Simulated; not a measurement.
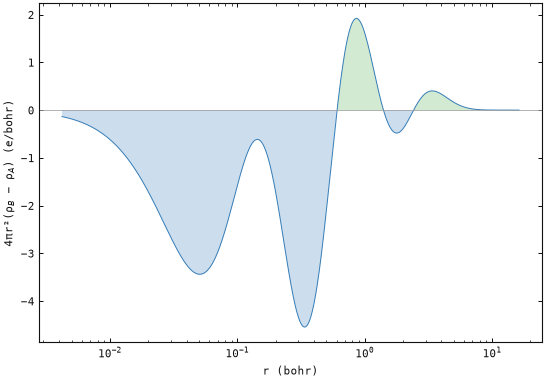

Two nuclei with the same 12 electrons, [Ne] 3s2, were computed: Mg; Si²⁺. Computed with the in-house radial solver: scalar-relativistic Kohn-Sham, PBE, spin-polarised, spherical densities, finite nucleus.

The plot shows the radial density of run B less that of run A; on the logarithmic r axis, areas aren't charges.

### Which run is A and which is B? Where does the charge move?

A is Si²⁺; B is Mg. B holds 1.8 electrons more than A where the difference is positive (most at r = 0.86 bohr) and 1.8 electrons fewer where it is negative (most at r = 0.34 bohr), with no net change. The larger nuclear charge draws every shell in.

Timing: of two timed runs behind this, the shorter needed 2 s of wall time and the longer 3.3 s, on one thread (processor not recorded).
